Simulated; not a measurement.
# How the atoms sit in AlGaN₂

AlGaN₂, trigonal, space group R3̄m (No. 166); a = 2.924 Å and c = 14.326 Å. This is the relaxed structure, by PBEsol.

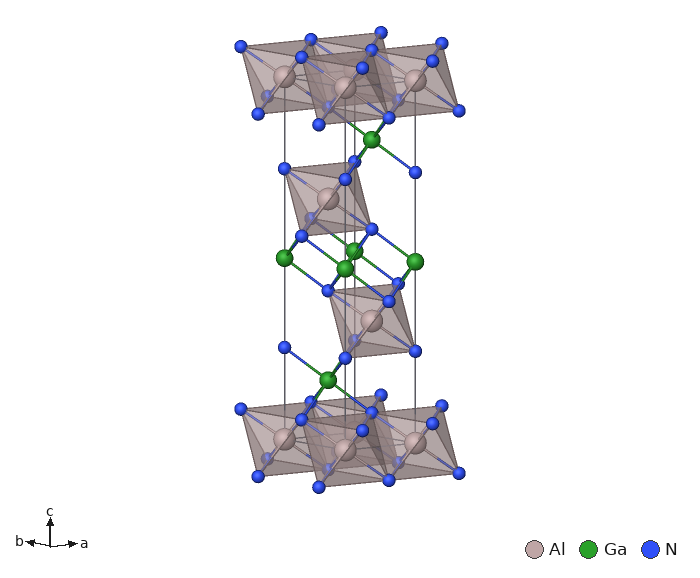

The Al atoms sit inside the shaded polyhedra. The frame is the conventional cell. Atoms beyond the cell are drawn where they complete the neighbours of those inside.

Each Al has six N neighbours, 2.04 Å away, at the corners of an octahedron. Around each Ga lie six N, at the corners of an octahedron, 2.10 Å away. The AlN₆ octahedra share edges with one another. The GaN₆ octahedra share edges with one another. Each N is bound to three Al and three Ga. Taken together, the bonds run through the whole crystal in three dimensions.

With 3 formula units in a cell of 106.1 Å³ the density is 5.86 g/cm³. The structure was constructed for the calculation and doesn't come from an experiment.

The run (cell relaxation, PBEsol, AlGaN2, 4 atoms, k-mesh 9×9×9, cutoff 420 eV) took 14 s on 2 threads of Arm Neoverse N1, shared host.
